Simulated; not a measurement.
## Electronic structure of C2H9AsSi···H2 in real space

```yaml
atoms:
  - { symbol: Si, position_ang: [-0.1055, 0.0907, -0.8385] }
  - { symbol: H, position_ang: [0.3425, -0.3837, 3.2852] }
  - { symbol: C, position_ang: [-1.3850, 1.1303, 0.0491] }
  - { symbol: C, position_ang: [-0.2775, -1.7209, -0.3977] }
  - { symbol: H, position_ang: [-0.2681, 0.2583, -2.3111] }
  - { symbol: H, position_ang: [0.8549, -0.1125, 2.8138] }
  - { symbol: As, position_ang: [2.0445, 0.8174, -0.1468] }
  - { symbol: H, position_ang: [-1.2861, 2.1862, -0.2125] }
  - { symbol: H, position_ang: [-2.3947, 0.8093, -0.2211] }
  - { symbol: H, position_ang: [-1.2775, 1.0373, 1.1326] }
  - { symbol: H, position_ang: [-0.1478, -1.8733, 0.6765] }
  - { symbol: H, position_ang: [-1.2677, -2.0913, -0.6766] }
  - { symbol: H, position_ang: [0.4675, -2.3264, -0.9188] }
  - { symbol: H, position_ang: [1.9561, 2.1030, -0.9570] }
  - { symbol: H, position_ang: [2.7444, 0.0758, -1.2769] }
```

The product side of a reaction path; geometry: PBE0-D4/def2-TZVP.

These are results of an electronic-structure code, RKS PBE0-D4/def2-TZVPP, not measurements.

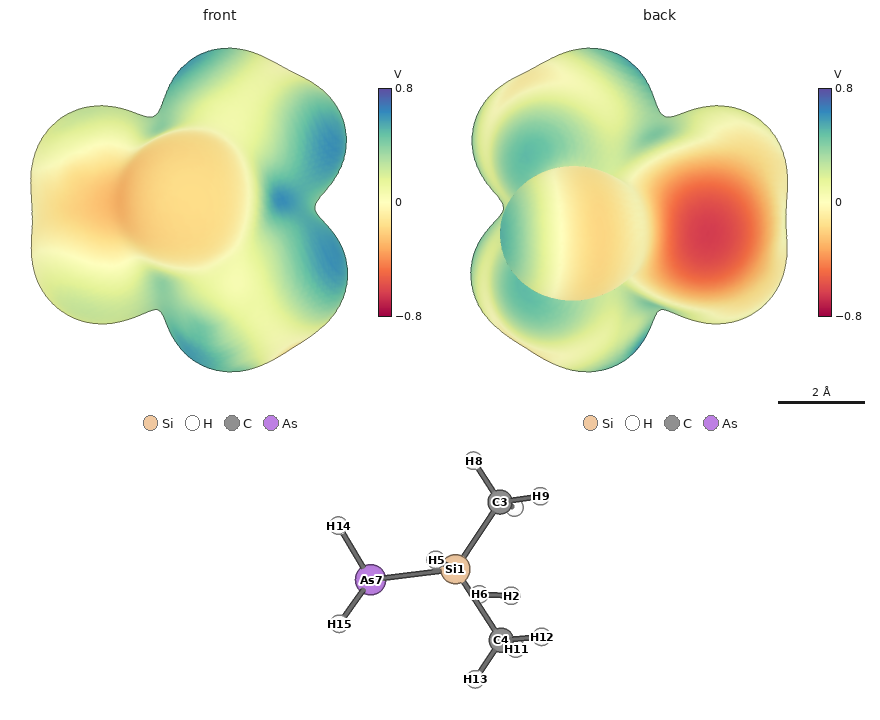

Figure 1. The electrostatic potential painted on the density surface at 0.001 e/bohr³, seen from the front and from behind; the colour scale runs from red (negative) to blue (positive). The bare structure is drawn below in the same view.

Q: Where is the surface potential most negative and most positive?

A: The most negative region (about −0.6 V) lies over As7, the most positive (about +0.6 V) over the H and Si atoms.

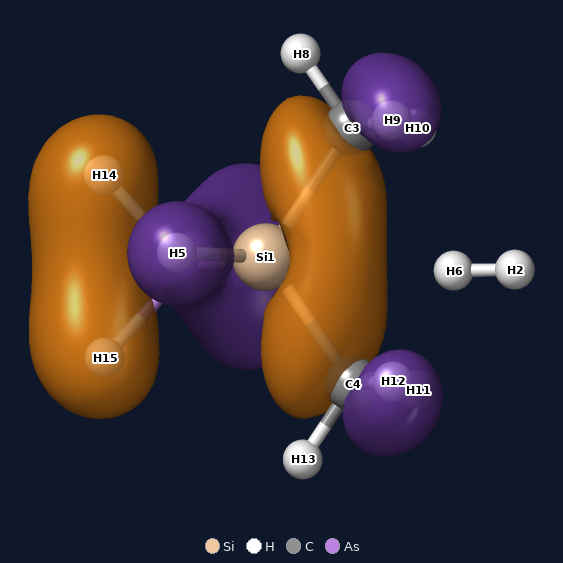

Figure 2. The HOMO−1 at ±0.1 Å⁻³ᐟ² (orange and purple are the two phases), seen across its widest extent.

Q: What is the character of this orbital?

A: It lies mainly on As7 (about 40 %), Si1 (about 15 %), C3 (about 10 %), C4 (about 10 %), H14 (about 10 %) and H15 (about 10 %). Its energy is −8.40 eV.

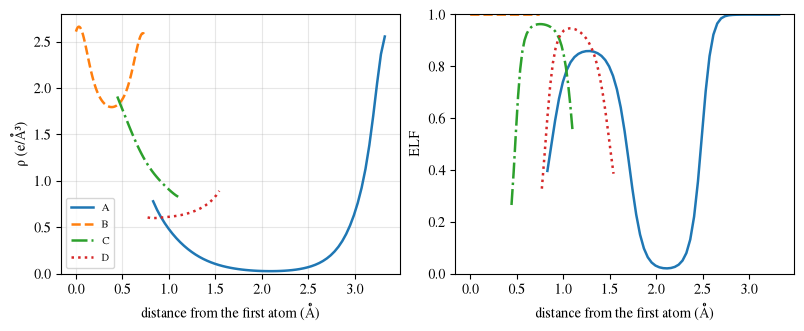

Figure 3. Electron density and electron localisation function along straight lines between neighbouring atoms. The curves leave out the atomic cores.

Q: Which curve belongs to which contact (As–H, C–Si, H–H and Si–As)? The first atom named is at distance zero.

A: Curve A: As7···H6 (3.32 Å): the density falls to about 0.03 e/Å³ on the way; the ELF dips to about 0 between them: a weak contact between the two molecules. Curve B: H–H (0.75 Å): the density is about 1.8 e/Å³ at the midpoint; the ELF is about 1 at the midpoint. Curve C: C–Si (1.87 Å): ρ at the midpoint is about 0.97 e/Å³; the ELF peaks at about 0.95 between the atoms (a covalent bond). Curve D: Si–As (2.37 Å): the density is about 0.64 e/Å³ at the midpoint; the ELF peaks at about 0.95 between the atoms, as expected for a covalent bond.

The PBE0-D4/def2-TZVPP run behind this (15 atoms in its input) needed 6.5 s of wall time on 8 threads of Intel Xeon at 2.5 GHz. Launch command: `dft run in.yaml --threads 8 --pin off --events-out ev --progress --plain --max-ram 19148MiB`. The host was shared, and the program was a development build.
